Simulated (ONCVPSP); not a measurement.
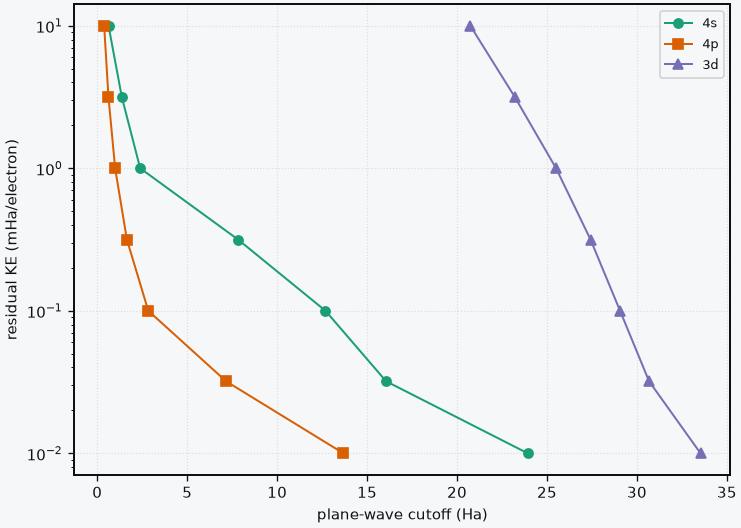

Residual kinetic energy of the pseudo-waves (the first of each channel, and further valence shells) beyond the plane-wave cutoff, as the generator prints it.

Input of ONCVPSP 4.0.1:

```
# ATOM AND REFERENCE CONFIGURATION
# atsym  z   nc   nv     iexc    psfile
  Sc 21.00    5    3        4      upf
#
#   n    l    f
    1    0    2.00
    2    0    2.00
    2    1    6.00
    3    0    2.00
    3    1    6.00
    3    2    1.00
    4    0    1.00
    4    1    1.00
#
# PSEUDOPOTENTIAL AND OPTIMIZATION
# lmax
    2
#
#   l,   rc,      ep,       ncon, nbas, qcut
    0    3.20    0.00    3    7    1.70
    1    3.85    0.00    5    9    2.00
    2    1.80    0.00    4    8    8.10
#
# LOCAL POTENTIAL
# lloc, lpopt,  rc(5),   dvloc0
    4    5    1.20    0.00
#
# VANDERBILT-KLEINMAN-BYLANDER PROJECTORs
# l, nproj, debl
    0    2    2.60
    1    2    1.90
    2    2    2.60
#
# MODEL CORE CHARGE
# icmod, fcfact, rcfact
    0    0.00    0.00
#
# LOG DERIVATIVE ANALYSIS
# epsh1, epsh2, depsh
   -2.00    5.00    0.02
#
# OUTPUT GRID
# rlmax, drl
    6.00    0.01
#
# TEST CONFIGURATIONS
# ncnf
    4
# nvcnf
#   n    l    f
    3
    3    2    1.00
    4    0    2.00
    4    1    0.00
#
    3
    3    2    1.00
    4    0    1.00
    4    1    0.00
#
    3
    3    2    1.00
    4    0    0.00
    4    1    0.00
#
    3
    3    2    2.00
    4    0    1.00
    4    1    0.00
#
```

Run as:
```bash
oncvpsp.x < Sc.dat > Sc.out
```

Functional and relativity: PBE, scalar-relativistic.

### Which cutoffs does the potential need for its occupied states?

26 Ha for 1 mHa and 29 Ha for 0.1 mHa per electron. The first is set by 3d.

### Which wave is the hardest at 1 mHa per electron, and which settings govern it?

3d, with rc = 1.80 bohr and qcut = 8.1 1/bohr. The optimisation minimises, but can't always remove, the kinetic energy above qcut²/2 = 32.8 Ha, and a larger rc would as a rule soften the wave at some cost in transferability.

### At which cutoff does each wave reach 1 mHa per electron?

3d: 26 Ha; 4s: 2.4 Ha; 4p: 1.0 Ha.

The potential isn't sound: its ghost test gives GHOST(-) flagged for s at -8.7 eV; GHOST(+) flagged for p at 35.1 eV.

The ONCVPSP run behind this took 4.7 s of wall time on one thread (processor not recorded).
